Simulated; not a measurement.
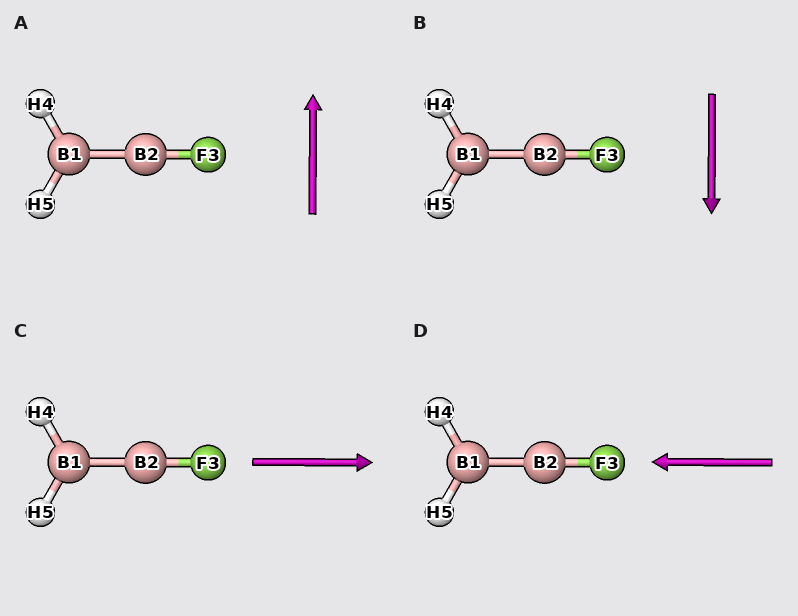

The same molecule four times, each with an arrow. State: neutral, doublet. Computed geometry: PBE0-D4/def2-TZVP optimisation. No frequency run is at hand to confirm it as a minimum. Properties computed with UKS PBE0-D4/def2-TZVP.

Question: Which arrow points along the dipole moment, from the negative to the positive end?

Answer: C. The dipole moment is 1.49 D; it points from the side of H4, H5 to the side of F3 (the outermost atoms at the two ends).

Timing: the PBE0-D4/def2-TZVP run behind this (5 atoms in its input) took 7.5 s (wall time) on 2 threads of Arm Neoverse V1. The host was shared with other jobs. The program was a development build.
